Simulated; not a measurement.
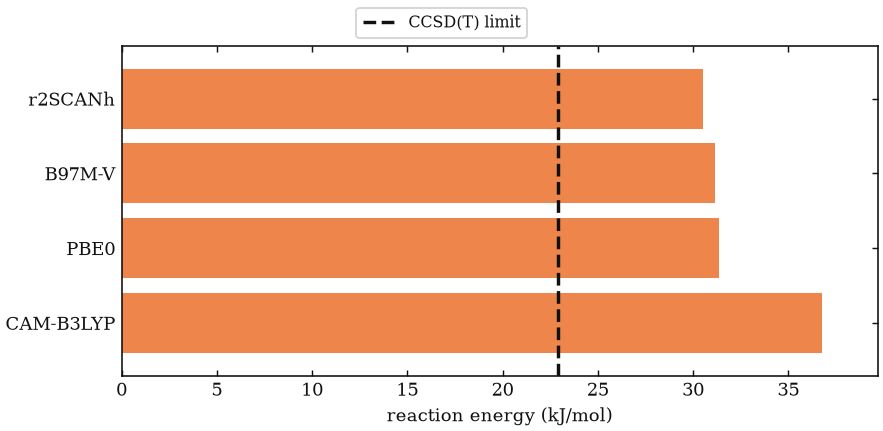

Electronic reaction energy of Si₂H₅OF (O[SiH](F)[SiH3]) + SiH₄O (O[SiH3]) → Si₃H₈O₂ (O[SiH]([SiH3])O[SiH3]) + HF (F) (SMILES in brackets) at several levels (functionals in def2-TZVPP unless a basis is named), isolated molecules at PBE0-D4 triple-zeta geometries, minima by their frequencies, no zero-point or thermal terms. The line is frozen-core CCSD(T) at the basis limit (MP2 extrapolated from triple and quadruple zeta, plus CCSD(T) less MP2 in a smaller set). No dispersion term is added to r2SCANh, PBE0 and CAM-B3LYP.

Q: What range do the values span, the line included?

A: From 22.9 kJ/mol (CCSD(T) limit) to 36.8 kJ/mol (CAM-B3LYP).

Q: What do zero-point energy and temperature add?

A: Zero-point change −4.2 kJ/mol; at 298.15 K and 1 bar the CCSD(T) limit plus thermal terms gives an enthalpy of reaction of 22.6 and a free energy of 23.9 kJ/mol (harmonic PBE0-D4 modes, ideal gas).

Known limits of this run: one conformer of each flexible molecule.
